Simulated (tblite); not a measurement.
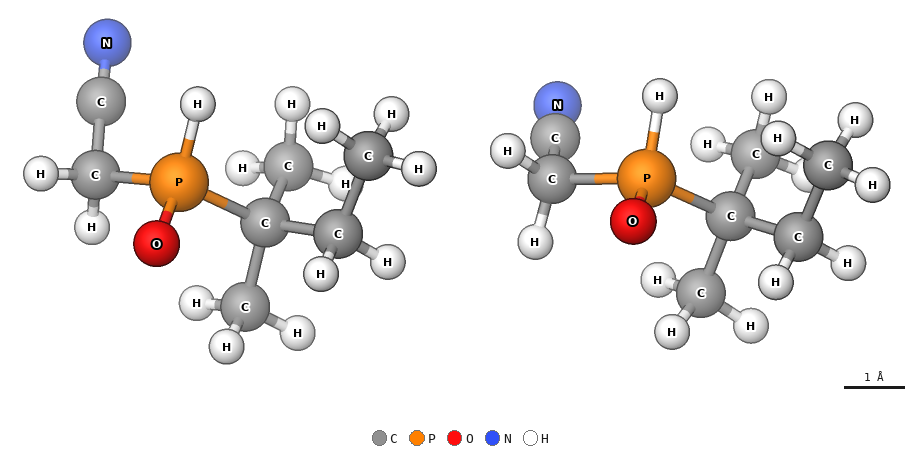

Two geometries of C$_{7}$H$_{14}$NOP, drawn at one scale. One is the start of a relaxation, the other its converged end. Style: ball-and-stick. Shown at a tilt.

Method: GFN2-xTB geometry optimisation, gas phase (tblite). 

Q: Which one is relaxed?

A: The right one is the relaxed one. Over 160 geometry steps the energy falls by 8.45 kcal/mol. The N atom moves most after the best rigid fit: 1.25 Å. Largest moves by element: N 1.25 Å, H 0.78 Å, C 0.67 Å, O 0.51 Å, P 0.14 Å. Near-neighbour distances that change, for instance: O–P 1.515 → 1.463 Å, C–C 1.572 → 1.533 Å, C–P 1.820 → 1.855 Å, C–C 1.459 → 1.427 Å. Among the angles between lasting bonds that change: C–P–O 108.2° → 115.6°, C–P–H 108.3° → 101.0°, P–C–C 110.8° → 115.8°. Groups turn about C–P by about 20°.

Time and hardware: the GFN2-xTB geometry optimisation behind this (24 atoms in its input) needed 1.6 s (wall time) on one thread of Arm Neoverse V1, with a peak memory of 0.18 GiB. The host was shared with other jobs, which can slow a run.
